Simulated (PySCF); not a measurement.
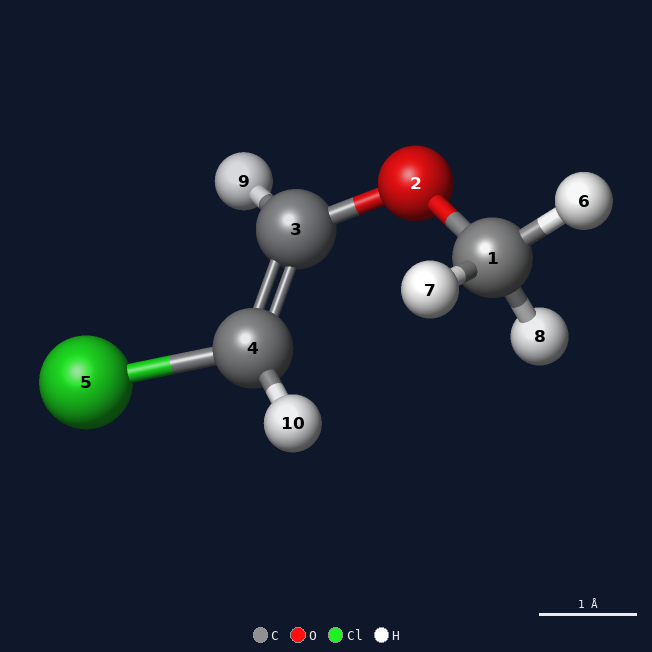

The atoms are numbered. Geometry: a frame of a GFN2-xTB molecular-dynamics simulation, not a minimum.

Give these bond angles: O2–C1–H6, O2–C1–H7, O2–C1–H8, C1–O2–C3, O2–C3–C4, O2–C3–H9, C4–C3–H9, C3–C4–Cl5, C3–C4–H10, Cl5–C4–H10.

```
     angle  degrees
  O2–C1–H6    110.1
  O2–C1–H7    108.4
  O2–C1–H8    107.8
  C1–O2–C3    116.9
  O2–C3–C4    125.3
  O2–C3–H9    116.8
  C4–C3–H9    114.8
 C3–C4–Cl5    116.6
 C3–C4–H10    131.4
Cl5–C4–H10    110.6
```

The PBE0/pcSseg-1 NMR shielding run behind this (10 atoms in its input) took 20 s (wall time) on one thread (processor not recorded).
